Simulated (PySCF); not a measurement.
Molecule: C₆H₅FSe, SMILES Fc1cccc([SeH])c1.

Vertical TDDFT excitations, B3LYP/def2-SVPD with PySCF 2.14.0, at a GFN2-xTB geometry (no frequency check), gas phase.

Predict the low-lying singlet excitations and the spectrum.

The lowest singlet lies at 4.48 eV (277 nm, f = 0.000); the brightest of the first 8 is S3 at 5.03 eV (247 nm), f = 0.194, mixed, the largest part being HOMO → LUMO+2 (48 %). No singlet lies below 3.1 eV (beyond 400 nm), so at this level no vertical transition falls in the visible.


| state | E (eV) | λ (nm) | f | main character |
| --- | --- | --- | --- | --- |
| S1 | 4.48 | 277 | 0.000 | HOMO → LUMO+1 (73 %) |
| S2 | 4.66 | 266 | 0.039 | HOMO → LUMO (69 %) |
| S3 | 5.03 | 247 | 0.194 | HOMO → LUMO+2 (48 %) |
| S4 | 5.33 | 232 | 0.024 | HOMO → LUMO+3 (99 %) |
| S5 | 5.83 | 213 | 0.000 | HOMO−1 → LUMO+1 (73 %) |
| S6 | 5.86 | 212 | 0.066 | HOMO−1 → LUMO (61 %) |
| S7 | 6.16 | 201 | 0.016 | HOMO → LUMO+4 (95 %) |
| S8 | 6.38 | 194 | 0.001 | HOMO → LUMO+5 (97 %) |

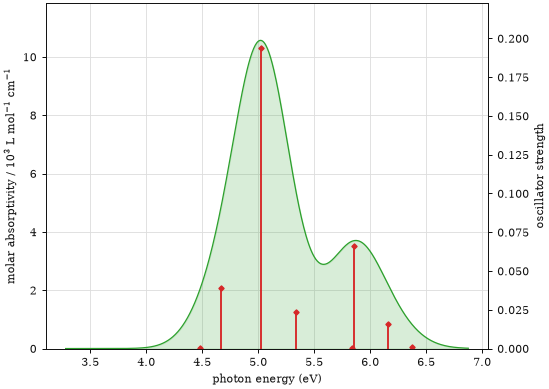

The lowest 8 singlet states are shown; each is broadened by a Gaussian of 1/e half-width 0.33 eV. Sticks give oscillator strengths (right axis).

Caveats: states above the negative HOMO energy depend on the basis; the tight-binding geometry is rougher than a DFT one and adds to the error; spin-orbit coupling is left out, and with Se it can shift these levels and split any degenerate set; core orbitals are frozen in the response.

The TDDFT B3LYP/def2-SVPD run behind this (13 atoms in its input) took 27 s on one thread of AMD EPYC 9R45, with a peak memory of 1 GiB. The host was shared, so the time is rough.
